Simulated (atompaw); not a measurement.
Pseudopotential generation, with input and output: Ge

Germanium (Ge, Z = 32), core [Ar] 3d10, reference valence 4s2 4p1 (an ion of charge +1), valence charge 4. Computed at this level: PAW (atompaw) potential, PBE, non-relativistic, made with atompaw 4.2.0.5.

**Key numbers**

- outcome: generated, with a ghost state
- cutoffs needed: 6 Ry or less and 10 Ry (the cutoffs, on a coarse ladder, from which the occupation-weighted sum of valence levels, in a spherical-Bessel basis at the reference potential, stays within 10 and 1 mRy of its value at 400 Ry); ghost states and empty shells don't enter this sum
- ghost test: ghost states below the valence levels: s at -31.6 eV, d at -30.5 eV (spherical-Bessel basis up to 400 Ry, 20 bohr box)
- lowest eigenvalue of the overlap operator S in a Bessel basis (separate test): 0.3 (s channel)
- overlap eigenvalues printed by atompaw (projector basis): 0.0341, 0.1, 1.29, 3.96, 5.62, 233
- share of each valence orbital outside the PAW sphere: 4s 54 %, 4p 73 %
- range over which the phases arctan(r u′/u) at the test radius agree within 0.05 rad (a looser test near the poles than one of phase shifts): p: over the whole range computed; d: from about -1.9 Ry upwards; s: not judged, the stored energies step over a narrow level
- valence energy, all-electron and PAW: −161.4566 and −161.4566 Ry
- hardware: 1 CPU thread, shared host
- wall time: 0.68 s

**Notes**

The potential has a bound ghost state, so it can't be used as it stands.

**The input**
```
Ge 32
GGA-PBE loggrid 1500 logderivrange -3 5 201
4 4 3 0 0 0
4 1 1
0 0 0
c
c
c
v
c
c
v
c
2
1.90 1.55 1.80 1.15
y
0.5
n
y
1.8
n
y
0.3
y
0.75
n
custom rrkj gramschmidtortho besselshape
3 -0.5 vpsmatchnc
1.90
1.90
1.90
1.90
1.90
1.90
```

The lines that ask for output files, and the closing END, are left off the end of the input.

Command:
```bash
atompaw < Ge.input > Ge.log
```

**The program's output**
```
 Completed calculations for Ge (AE)

 Exchange-correlation type: GGA, Perdew-Burke-Ernzerhof

 Radial integration grid is logarithmic
 r0 =   2.6318935E-04 h =   8.4220592E-03   n =      1500 rmax =   8.0000000E+01

 Non-relativistic calculation

 AEatom converged in  37 iterations
   nz     =  32.00
   delta  =       1.820835602182E-17

 All Electron Orbital energies:
  n  l      occupancy      energy
  1  0      2.0000000E+00 -7.9468125E+02
  2  0      2.0000000E+00 -9.8935583E+01
  3  0      2.0000000E+00 -1.2638525E+01
  4  0      2.0000000E+00 -1.4313802E+00
  2  1      6.0000000E+00 -8.8151590E+01
  3  1      6.0000000E+00 -9.0681625E+00
  4  1      1.0000000E+00 -8.2800181E-01
  3  2      1.0000000E+01 -2.8768138E+00

 Total energy
   Total                    :    -4152.71616109638308

 ---
 Completed calculations for Ge (SC)

 Exchange-correlation type: GGA, Perdew-Burke-Ernzerhof

 Radial integration grid is logarithmic
 r0 =   2.6318935E-04 h =   8.4220592E-03   n =      1500 rmax =   8.0000000E+01

 Non-relativistic calculation

 SCatom converged in   1 iterations
   nz     =  32.00
   delta  =       6.017831013894E-19

 Valence Electron Orbital energies:
  n  l      occupancy      energy
   4  0      2.0000000E+00 -1.4313802E+00
   4  1      1.0000000E+00 -8.2800181E-01

 Total energy
   Total                    :    -4152.71616109641764
   Valence                  :     -161.45660191256260

 PAW parameters:
       lmax =            2
         rc =    1.9012227197117848
        irc =         1056
   rc_shape =    1.5532302349733869
    rc_vloc =    1.8075235167146584
    rc_core =    1.1566253930665653
   Vloc: VPS match (norm-conservation) with l= 3;e=  -5.0000E-01
   Projector type: RRKJ pseudization + Gram-Schmidt ortho.
   Bessel compensation charge shape zeroed at   1.5532E+00

 Number of basis functions     6
 No.   n  nodes  l      Energy         Cp coeff         Occ
  1    4    3    0   -0.1431380E+01  0.1000000E+01  0.2000000E+01
  2  999    4    0    0.5000000E+00  0.8182800E-02  0.0000000E+00
  3    4    2    1   -0.8280018E+00  0.1000000E+01  0.1000000E+01
  4  999    3    1    0.1800000E+01  0.2699436E-01  0.0000000E+00
  5  999    1    2    0.3000000E+00  0.1000000E+01  0.0000000E+00
  6  999    2    2    0.7500000E+00  0.2515833E-02  0.0000000E+00

 Eigenvalues of overlap operator (in the basis of projectors):
    1        3.41106592E-02
    2        1.00096014E-01
    3        1.28842625E+00
    4        3.95595032E+00
    5        5.61579594E+00
    6        2.32829305E+02

 Orbital leakage outside PAW augmentation regions
   orb  is_core?  %out_of_sphere
   1 0    T           0.00
   2 0    T          -0.00
   3 0    T           0.03
   4 0    F          53.70
   2 1    T           0.00
   3 1    T           0.09
   4 1    F          73.05
   3 2    T           1.38

 Summary of PAW energies
   Total valence energy     :   -161.45660382149637
   Smooth energy            :      5.27324134843076
   One center               :   -166.72984516992713
   Smooth kinetic           :      2.14618561183165
   Vloc energy              :     -0.99275257536112
   Smooth exch-corr         :    -17.47385773815396
   One-center xc            :   -139.32493271837896
```

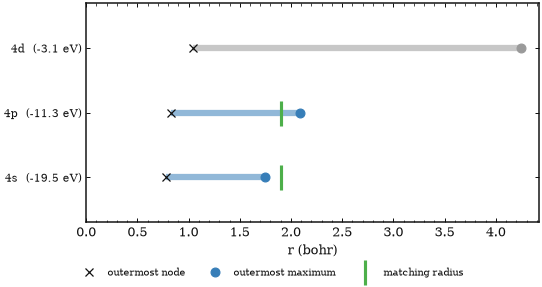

**Figure 1.** Outer shells of the all-electron reference atom: each bar runs from the outermost node (or the nucleus) to the outermost maximum of u(r); the tick is the radius chosen for the pseudo-wave. Shells without a tick have no pseudo-wave of their own. Levels, nodes and maxima are from ld1.x, non-relativistic.

- Radii against the shells: 4s: 1.90 bohr, outside the maximum; 4p: 1.90 bohr, between node and maximum.

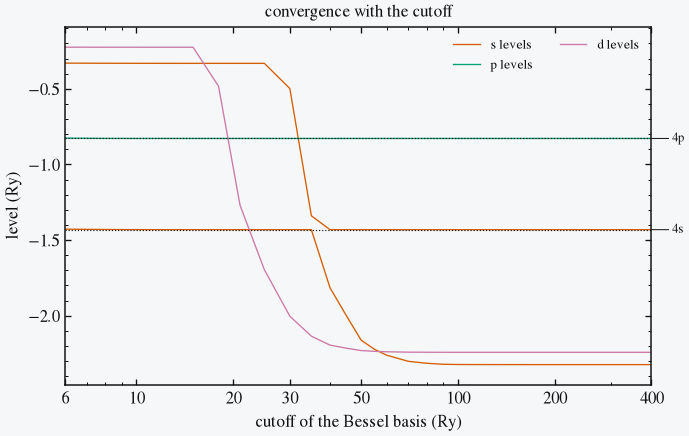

**Figure 2.** The pseudo-atom Hamiltonian at the reference potential is diagonalised in spherical Bessel functions (20 bohr box) up to the cutoff. Curves: the lowest levels of each channel that holds a bound state. Dotted lines: the all-electron valence levels.

- Ghost states: below the valence levels: s at -31.6 eV, d at -30.5 eV. A ghost is a state of the pseudo-atom that lies below a valence level of its channel, or is bound in a channel without one, and matches no all-electron valence level; bound levels above the valence ones can be real empty states. In Ry: s -2.32, d -2.24.
- All-electron valence levels: 4s: -1.43 Ry; 4p: -0.83 Ry.
- Onset of the ghost: the lowest s curve lies clearly below the lowest valence level of its channel from about 40 Ry on and ends at -2.32 Ry. A test at a low cutoff would miss it.

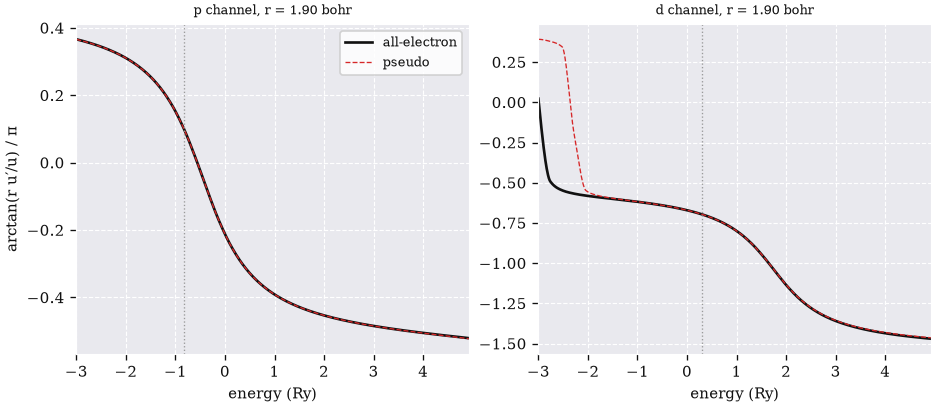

**Figure 3.** Unwrapped phase arctan(r u′/u) in units of π against energy, all-electron (solid) and pseudo (dashed); the pseudo phase is matched to the all-electron one at the reference energy. Here u = r R(r). The dotted line marks the reference energy of the channel. Not drawn: s: not judged, the stored energies step over a narrow level.

- Range over which the phases agree within 0.05 rad: p: over the whole range drawn; d: from about -1.9 Ry upwards.
- Poles, where the radial function vanishes at the test radius: p: all-electron at 3.7 Ry, pseudo at 3.7 Ry; d: all-electron at -2.7 Ry, pseudo at -2.2 Ry. The potential isn't sound: its ghost test gives ghost states below the valence levels: s at -31.6 eV, d at -30.5 eV.
